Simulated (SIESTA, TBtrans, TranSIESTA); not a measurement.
# 7 atomic layers of Ge(001) between NiSi2(001) leads (relaxed at zero bias, lead layers held): electron transport, part 5 of 5

Which level of theory is enough for the transmission of 7 atomic layers of Ge(001) between NiSi2(001) leads (relaxed at zero bias, lead layers held)? The current runs along the third cell vector; the first and last atoms are layers of the leads.

SIESTA 5.4.2, TranSIESTA 5.4.2 and TBtrans 5.4.2; PBE, numerical atomic orbitals (DZP), PseudoDojo norm-conserving files converted to PSML; other levels are named step by step (the session's first sound run).

So far, conductance (G₀): step 5 (T(E) at 0 V, case PBE, DZP) 0.170; step 7 (T(E) at 0 V, case energy shift 0.02 Ry) 0.178; step 9 (T(E) at 0 V, case two zetas on s and p semicore shells) 0.171; step 11 (T(E) at 0 V, case basis SZ) 0.146; step 13 (T(E) at 0 V, case basis TZP) 0.174.

## 16. Self-consistent junction, 0 V, case energy shift 0.1 Ry

This step: PBE, numerical atomic orbitals (DZP), PseudoDojo norm-conserving files converted to PSML; open system by non-equilibrium Green functions (TranSIESTA 5.4.2).

System of this step: 7 atomic layers of Ge(001) between NiSi2(001) leads as built, then relaxed. The cell holds 45 atoms: 12 Ni, 26 Si and 7 Ge. Its edges and angles: a = 3.847 Å, b = 3.847 Å, c = 44.632 Å, α = 90.0°, β = 90.0°, γ = 90.0°. Regions: left electrode layer, 12 atoms (4 Ni and 8 Si); scattering region, 21 atoms (4 Ni, 10 Si and 7 Ge); right electrode layer, 12 atoms (4 Ni and 8 Si). The structure's axis is c.

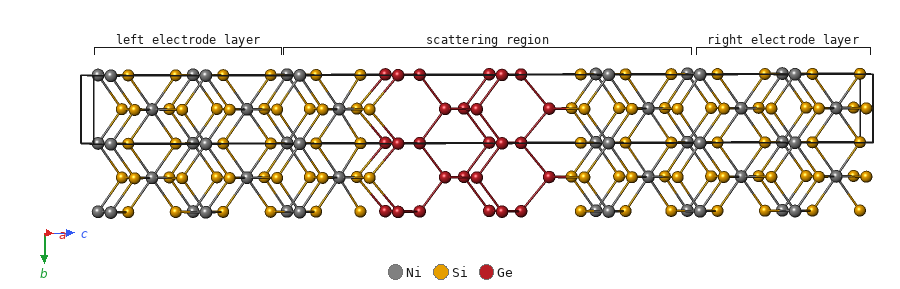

The cell of this step (nickel grey, silicon orange, germanium red). 1×2×1 cells are drawn. Some periodic images of atoms are drawn too.

Changed here: energy shift 0.1 Ry. The electrode was run again at this level first.

DEV.fdf reads:

```
SystemLabel DEV
NumberOfAtoms 45
NumberOfSpecies 3
%block ChemicalSpeciesLabel
  1 28 Ni
  2 14 Si
  3 32 Ge
%endblock ChemicalSpeciesLabel
LatticeConstant 1.0 Ang
%block LatticeVectors
  3.846661 0.000000 0.000000
  0.000000 3.846661 0.000000
  0.000000 0.000000 44.632000
%endblock LatticeVectors
AtomicCoordinatesFormat Ang
%block AtomicCoordinatesAndAtomicSpecies
  0.000000 0.000000 0.680000 1
  1.923330 0.000000 2.040000 2
  0.000000 1.923330 2.040000 2
  1.923330 1.923330 3.400000 1
  1.923330 0.000000 4.760000 2
  0.000000 1.923330 4.760000 2
  0.000000 0.000000 6.120000 1
  1.923330 0.000000 7.480000 2
  0.000000 1.923330 7.480000 2
  1.923330 1.923330 8.840000 1
  1.923330 0.000000 10.200000 2
  0.000000 1.923330 10.200000 2
  -0.000000 -0.000001 11.502500 1
  1.923330 -0.000000 12.798784 2
  0.000002 1.923329 12.805565 2
  1.923331 1.923330 14.120530 1
  1.923332 -0.000000 15.339892 2
  0.000002 1.923334 15.499147 2
  0.000000 0.000005 17.133798 3
  1.923330 0.000000 18.736006 3
  1.923330 1.923331 20.192090 3
  -0.000000 1.923331 21.637312 3
  -0.000000 0.000000 23.084628 3
  1.923330 -0.000000 24.542647 3
  1.923330 1.923330 26.152085 3
  1.923331 -0.000000 27.964064 2
  -0.000000 1.923330 27.801378 2
  0.000000 -0.000000 29.193693 1
  1.923331 -0.000000 30.525637 2
  0.000000 1.923330 30.523394 2
  1.923330 1.923330 31.834152 1
  1.923331 -0.000000 33.143003 2
  -0.000000 1.923330 33.143888 2
  0.000000 0.000000 34.432000 1
  1.923330 0.000000 35.792000 2
  0.000000 1.923330 35.792000 2
  1.923330 1.923330 37.152000 1
  1.923330 0.000000 38.512000 2
  0.000000 1.923330 38.512000 2
  0.000000 0.000000 39.872000 1
  1.923330 0.000000 41.232000 2
  0.000000 1.923330 41.232000 2
  1.923330 1.923330 42.592000 1
  1.923330 0.000000 43.952000 2
  0.000000 1.923330 43.952000 2
%endblock AtomicCoordinatesAndAtomicSpecies
XC.Functional GGA
XC.Authors PBE
PAO.BasisSize DZP
PAO.EnergyShift 0.1 Ry
PAO.SplitNorm 0.15
Mesh.Cutoff 300 Ry
ElectronicTemperature 300 K
Spin non-polarized
MaxSCFIterations 75
SCF.MustConverge true
SCF.DM.Tolerance 0.002
SCF.H.Tolerance 0.03 eV
TS.SCF.DM.Tolerance 0.0001
TS.SCF.H.Tolerance 2.205e-04 Ry
SCF.Mixer.Method Pulay
SCF.Mixer.Weight 0.05
SCF.Mixer.History 10
WriteMullikenPop 1
%block kgrid.MonkhorstPack
  8 0 0 0.0
  0 8 0 0.0
  0 0 2 0.0
%endblock kgrid.MonkhorstPack
%block TS.Elecs
  Left
  Right
%endblock TS.Elecs
%block TS.Elec.Left
  HS ELEC.TSHS
  DM-init bulk
  chemical-potential Left
  semi-inf-direction -A3
  electrode-position 1
  bulk true
  Eta 0.0001 eV
  Out-of-core true
  tbt.Out-of-core false
%endblock TS.Elec.Left
%block TS.Elec.Right
  HS ELEC.TSHS
  DM-init bulk
  chemical-potential Right
  semi-inf-direction +A3
  electrode-position end -1
  bulk true
  Eta 0.0001 eV
  Out-of-core true
  tbt.Out-of-core false
%endblock TS.Elec.Right
%block TS.ChemPots
  Left
  Right
%endblock TS.ChemPots
%block TS.ChemPot.Left
  mu V/2
  contour.eq
    begin
      C-Left
      T-Left
    end
%endblock TS.ChemPot.Left
%block TS.Contour.C-Left
  part circle
  from -130.0 eV + V/2 to -10 kT + V/2
  points 40
  method g-legendre
%endblock TS.Contour.C-Left
%block TS.Contour.T-Left
  part tail
  from prev to inf
  points 10
  method g-fermi
%endblock TS.Contour.T-Left
%block TS.ChemPot.Right
  mu -V/2
  contour.eq
    begin
      C-Right
      T-Right
    end
%endblock TS.ChemPot.Right
%block TS.Contour.C-Right
  part circle
  from -130.0 eV - V/2 to -10 kT - V/2
  points 40
  method g-legendre
%endblock TS.Contour.C-Right
%block TS.Contour.T-Right
  part tail
  from prev to inf
  points 10
  method g-fermi
%endblock TS.Contour.T-Right
TS.Elecs.Neglect.Principal true
TS.Contours.Eq.Pole 2.5 eV
%block TS.Contours.nEq
  neq
%endblock TS.Contours.nEq
%block TS.Contour.nEq.neq
  part line
  from -|V|/2 - 5 kT to |V|/2 + 5 kT
  delta 0.02 eV
  method mid-rule
%endblock TS.Contour.nEq.neq
Diag.ParallelOverK true
SaveElectrostaticPotential true
DM.UseSaveDM true
SolutionMethod transiesta
TS.Voltage 0 eV
TS.SCF.dQ.Converge false
TS.Contours.nEq.Eta 0.005 eV
```

Run with:

```
OMP_NUM_THREADS=1 mpirun -n 8 siesta DEV.fdf > dzp.v0.scf0.out
```

What it wrote:

```text
[set-up: chosen lines alone; mixer, timer, moment and ruler lines and repeats of a warning are left out throughout]
                           *  WELCOME TO SIESTA  *
reinit: Reading from file DEV.fdf
reinit: System Label: DEV
Semicore shell(s) with  8 electrons included in the valence for Ni
Semicore shell(s) with 10 electrons included in the valence for Ge
# WARNING: This information might be incomplete!
siesta: System type = bulk
initatomlists: Number of atoms, orbitals, and projectors:     45   692   810
redata: Spin configuration                          = none
redata: Mesh Cutoff                                 =   300.0000 Ry
redata: Max. number of SCF Iter                     =       75
Total number of electrons:   418.000000
siesta: k-grid: Number of k-points = 77
Electrode: Left has very few k-points in the semi-infinite direction, at least 20 is recommended.
ts: Voltage                                         =    0.0000 Volts
ts: Electronic temperature                          =  300.000000 K
ts: Solution method                                 =    BTD
ts:           >> Electrodes <<
ts: >> Left
ts:   Semi-infinite direction for electrode         = negative wrt. E3
ts:   Chemical shift                                =    0.000000 eV
ts:   Electronic temperature                        =  300.000000 K
ts:   Bulk H, S in electrode region                 =    T
ts: >> Right
ts:   Semi-infinite direction for electrode         = positive wrt. E3
ts:   Chemical shift                                =    0.000000 eV
ts:   Electronic temperature                        =  300.000000 K
ts:   Bulk H, S in electrode region                 =    T
ts:            >> Residual contour <<
ts:    Number of poles                              =   16
ts:          >> Equilibrium contour <<
 Left principal cell is perfect!
 Right principal cell is perfect!
Attempting to read DM, EDM from TSDE file... Failed...
Attempting to read DM from file... Failed...
transiesta: Initialization run using siesta
InitMesh: MESH = 48 x 48 x 480 = 1105920
InitMesh: Mesh cutoff (required, used) =   300.000   319.663 Ry
[...]
iscf     Eharris(eV)        E_KS(eV)     FreeEng(eV)     dDmax    Ef(eV) dHmax(eV)
   scf:    1   -37762.585116   -62302.912390   -62302.953607  1.496904  5.639908**********
   scf:    2  2460362.708876   725298.221188   725298.194806  3.394156 23.588429**********
   scf:    3  -198966.893346   -58194.552878   -58194.627457  3.396362  4.599993**********
   scf:    4   -71827.912888   -72660.784135   -72660.823455  1.765305  5.918292286.870029
   scf:    5   -69229.575269   -71950.414713   -71950.473504  1.155525  4.808364647.638291
   scf:    6   -72764.603627   -73143.908113   -73143.962120  0.916190  4.239357443.423266
   scf:    7   -74794.142879   -74424.422196   -74424.449821  0.912170  2.032228143.514417
   scf:    8   -74542.005481   -74507.723435   -74507.755783  0.073340  1.884486 47.262024
   scf:    9   -74515.853461   -74512.790549   -74512.821283  0.027102  1.798266 36.791549
   scf:   10   -74521.089453   -74517.929142   -74517.960372  0.034188  1.572210 24.579334
   scf:   11   -74521.924164   -74520.164083   -74520.195821  0.016607  1.459517 15.135608
   scf:   12   -74523.337251   -74522.214862   -74522.246666  0.030336  1.330459  2.481115
   scf:   13   -74524.162587   -74523.253712   -74523.285677  0.031728  1.280263  2.895982
   scf:   14   -74524.151836   -74523.724451   -74523.756694  0.017994  1.252742  1.073136
   scf:   15   -74524.687896   -74524.267479   -74524.299856  0.040036  1.193719  1.436115
   scf:   16   -74524.321617   -74524.298077   -74524.330430  0.005510  1.186608  1.584236
   scf:   17   -74524.327098   -74524.314645   -74524.347036  0.002528  1.174937  0.706672
   scf:   18   -74524.336098   -74524.329203   -74524.361807  0.006265  1.165810  0.232732
   scf:   19   -74524.331737   -74524.330759   -74524.363410  0.000659  1.165178  0.195515
   scf:   20   -74524.332338   -74524.331660   -74524.364316  0.000746  1.164403  0.123888
   scf:   21   -74524.334150   -74524.333046   -74524.365721  0.001041  1.164721  0.089571
   scf:   22   -74524.333882   -74524.333507   -74524.366177  0.000599  1.163989  0.080113
   scf:   23   -74524.333853   -74524.333692   -74524.366364  0.000306  1.164036  0.100150
   scf:   24   -74524.334009   -74524.333872   -74524.366535  0.000458  1.162544  0.018540
SCF Convergence by DM+H criterion
max |DM_out - DM_in|         :     0.0004580210
max |H_out - H_in|      (eV) :     0.0185396823
SCF cycle converged after 24 iterations
[...]
*  WELCOME TO TRANSIESTA  *
[...]
transiesta: Initializing bulk DM in electrodes.
[...]
transiesta: Charge distribution, target =    418.00000
Total charge                  [Q]  :    418.13675
Device                        [D]  :    208.16902
Left                          [E1] :   102.24421
Left                 / device [C1] :     1.87569
Right                         [E2] :   102.24421
Right                / device [C2] :     1.84783
Other                         [O]  :      1.75579
Excess charge                [dQ]  :  1.36754E-01
ts-q:         D        E1        C1        E2        C2         dQ
ts-q:   208.563   102.244     2.025   102.244     1.866  0.697E+00
[...]
iscf     Eharris(eV)        E_KS(eV)     FreeEng(eV)     dDmax    Ef(eV) dHmax(eV)
ts-scf:    1   -87130.489981   -87133.415679   -87133.415679  0.157182  1.162544 17.500309
ts-q:   207.357   102.244     1.746   102.244     1.842 -0.811E+00
ts-scf:    2   -86974.049736   -87089.678677   -87089.678677  0.194607  1.162544 69.143680
ts-q:   207.825   102.244     1.913   102.244     1.807 -0.211E+00
ts-scf:    3   -87122.463504   -87131.645766   -87131.645766  0.092521  1.162544 13.433270
ts-q:   208.409   102.244     1.931   102.244     1.827  0.411E+00
ts-scf:    4 
[... cut ...]
[...]
ts-q:   208.167   102.244     1.850   102.244     1.777  0.384E-01
ts-scf:   14   -87132.234894   -87132.244462   -87132.244462  0.000221  1.162544  0.028352
ts-q:   208.168   102.244     1.851   102.244     1.777  0.392E-01
ts-scf:   15   -87132.224522   -87132.234591   -87132.234591  0.000236  1.162544  0.014852
ts-q:   208.168   102.244     1.850   102.244     1.777  0.392E-01
ts-scf:   16   -87132.233198   -87132.233891   -87132.233891  0.000069  1.162544  0.007325
ts-q:   208.168   102.244     1.850   102.244     1.777  0.392E-01
ts-scf:   17   -87132.225845   -87132.229868   -87132.229868  0.000133  1.162544  0.009038
ts-q:   208.168   102.244     1.850   102.244     1.777  0.392E-01
ts-scf:   18   -87132.233816   -87132.231845   -87132.231845  0.000056  1.162544  0.005493
ts-q:   208.168   102.244     1.850   102.244     1.777  0.392E-01
ts-scf:   19   -87132.232896   -87132.232369   -87132.232369  0.000036  1.162544  0.004678
ts-q:   208.168   102.244     1.850   102.244     1.777  0.392E-01
ts-scf:   20   -87132.235456   -87132.233916   -87132.233916  0.000021  1.162544  0.003431
ts-q:   208.168   102.244     1.850   102.244     1.777  0.392E-01
ts-scf:   21   -87132.237517   -87132.235717   -87132.235717  0.000032  1.162544  0.001168
SCF Convergence by DM+H criterion
max |DM_out - DM_in|         :     0.0000321637
max |H_out - H_in|      (eV) :     0.0011683686
     Q(TS) - Q(dev)          :     0.0392312002
SCF cycle converged after 21 iterations
[...]
siesta: E_KS(eV) =           -74525.8208
[...]
Max    1.562144    constrained
[...]
Max    1.562144    constrained
[...]
transiesta: Charge distribution, target =    418.00000
Total charge                  [Q]  :    418.03923
Device                        [D]  :    208.16780
Left                          [E1] :   102.24421
Left                 / device [C1] :     1.85020
Right                         [E2] :   102.24421
Right                / device [C2] :     1.77701
Other                         [O]  :      1.75579
Excess charge                [dQ]  :  3.92312E-02
[...]
siesta: Final energy (eV):
siesta:  Band Struct. =   -9464.297365
siesta:       Kinetic =   40648.673091
siesta:       Hartree =   30706.011921
siesta:         Edftu =       0.000000
siesta:       Eso     =       0.000000
siesta:    Ext. field =       0.000000
siesta:         Exch. =  -11645.171291
siesta:         Corr. =    -728.233033
siesta:     Bulk bias =       0.000000
siesta:   Exch.-corr. =  -12373.404324
siesta:  Ion-electron = -100199.841731
siesta:       Ion-ion =  -33307.259708
siesta:       Ekinion =       0.000000
siesta: D3 dispersion =       0.000000
siesta:         Total =  -74525.820751
ts:         E-dN  =       0.000000
ts:     Band Stru =   -4307.807773
ts:       Kinetic =   22421.385595
ts:      Ion-elec =  -94578.969202
ts:         Total =  -87132.235717
siesta:         Fermi =       1.162544
[...]
WARNING: BASIS_ENTHALPY and BASIS_HARRIS_ENTHALPY files are deprecated. They will be removed in future releases.
[...]
dhscf: Vacuum level (max, mean) =    2.131351    2.131351 eV
[...]
Job completed
Job completed
```

Run time: 8.2 min. Hardware: 8 MPI ranks of Arm Neoverse V2, shared host; peak memory 2.1 GiB.

The run finished; it serves as a test, and its numbers are not taken as the result.

The two runs compared:

```
                            quantity  this run  sound run  difference
excess charge of the open region (e)    0.0392    -0.0125      0.0517
```

The two runs differ clearly in the excess charge of the open region: 0.0392 e against -0.0125 e.

## 17. Transmission at zero bias, case energy shift 0.1 Ry

This step: PBE, numerical atomic orbitals (DZP), PseudoDojo norm-conserving files converted to PSML; open system by non-equilibrium Green functions (TBtrans 5.4.2).

TBT.fdf reads:

```
TS.Voltage 0 eV
%block TBT.k
  14 0 0 0.0
  0 14 0 0.0
  0 0 1 0.0
%endblock TBT.k
%block TBT.Contour.line
  from -1.02 eV to 1.02 eV
  delta 0.04 eV
  method mid-rule
%endblock TBT.Contour.line
TBT.T.Bulk true
TBT.DOS.Gf true
TBT.T.Eig 0
TBT.Elecs.Eta 0.0001 eV
%include DEV.fdf
```

Run with:

```
OMP_NUM_THREADS=1 mpirun -n 8 tbtrans TBT.fdf > dzp.v0.tbt0.out
```

What it wrote:

```text
[set-up: chosen lines alone; mixer, timer, moment and ruler lines and repeats of a warning are left out throughout]
                           *  WELCOME TO TBtrans  *
reinit: Reading from file TBT.fdf
reinit: System Label: DEV
tbt: Number of transport k-points = 100
tbt: Electronic temperature (reference)             =  300.0000 K
tbt: No applied bias
tbt:           >> Electrodes <<
tbt: >> Left
tbt:   Chemical shift                               =    0.000000 eV
tbt:   Electronic temperature                       =  300.000000 K
tbt:   Electrode self-energy imaginary Eta          =  0.1000E-03 eV
tbt: >> Right
tbt:   Chemical shift                               =    0.000000 eV
tbt:   Electronic temperature                       =  300.000000 K
tbt:   Electrode self-energy imaginary Eta          =  0.1000E-03 eV
ts:              >> TBtrans contour <<
 Left principal cell is perfect!
 Right principal cell is perfect!
Region (21): [A]-device
  [ 13 -- 33 ]
  [ 1 -- 12 ]
  [ 13 -- 18 ]
  [ 34 -- 45 ]
  [ 29 -- 33 ]
Region (5): [TRI] device region
tbt: [memory] sum of electrode and sparse: 10.324 MB
tbt: Estimated file size of DEV.TBT.nc: 13.531 MB
[...]
Currents (ensure entire Fermi function window):
Left -> Right, V [V] / I [A]:  0.00000     V /  0.00000     A
Left -> Right, V [V] / P [W]:  0.00000     V /  0.00000     W
```

Wall time 4.6 min (8 MPI ranks); peak memory 0.43 GiB.

The run finished; it serves as a test, and its numbers are not taken as the result.

Side by side:

```
                       quantity  this run  sound run  difference
transmission at the Fermi level  0.065919    0.16200     -0.0961
      open channels of the lead   0.92221    0.98396     -0.0618
               conductance (G₀)  0.077553    0.17032     -0.0928
    conductance per area (S/m²)  4.061e13   8.918e13     -4.9e13
```

The two runs differ clearly in the transmission at the Fermi level: 0.0659 against 0.162.

## 18. Summary of results

```
conductance, PBE, DZP                                                                : 0.170 G₀
conductance, energy shift 0.02 Ry                                                    : 0.178 G₀
conductance, two zetas on s and p semicore shells                                    : 0.171 G₀
conductance, basis SZ                                                                : 0.146 G₀
conductance, basis TZP                                                               : 0.174 G₀
largest force component left on a free atom in the relaxation shown, at its settings : 0.0488 eV/Å
```

In words: The conductance is 0.170 G0 by PBE, DZP and spans 0.146 (basis SZ) to 0.178 G0 (energy shift 0.02 Ry) over the 5 levels of the ladder counted here; side tests aren't counted. So the choice matters moderately. In the case PBE, DZP the junction passes 17 % of what the lead's channels allow. Among rungs that give a conductance the cost spans 12 to 346 core-minutes on shared hosts, where costs within about 30 % count as alike and the number of cycles enters too; among the ladder's rungs the cheapest within 10 % of the conductance by PBE, DZP is energy shift 0.02 Ry, a match at the Fermi level that need not hold over the whole curve. In the case basis SZ T(E) doesn't run one way near the Fermi level; it lies from 0.11 to 0.16 within 0.08 eV. The transverse mesh and the energy step were not refined, so the conductance is not shown to be converged. TranSIESTA warns that the electrodes have fewer than the 20 k-points along the current that it recommends. The barrier is strained to the lead's lattice, with one termination and registry; semilocal functionals give it too small a gap. Of the session's 20 records, 4 are not shown: repeated electrode runs and relaxations, cycles of the same form as earlier ones, some side tests of settings, or summaries that rest on unsound runs.

[Logs are printed without paths, hosts, clocks, repeated set-up lines and the standing remarks that a program may print on its own settings, such as how far it seeks lower states.]

[Hosts, paths, dates, database ids (printed as entryN), source tags and the programs' standing remarks are cut or masked in the printed files.]

[The hand estimate by Mott's formula is printed only where it lies within 25 % of the full integral.]
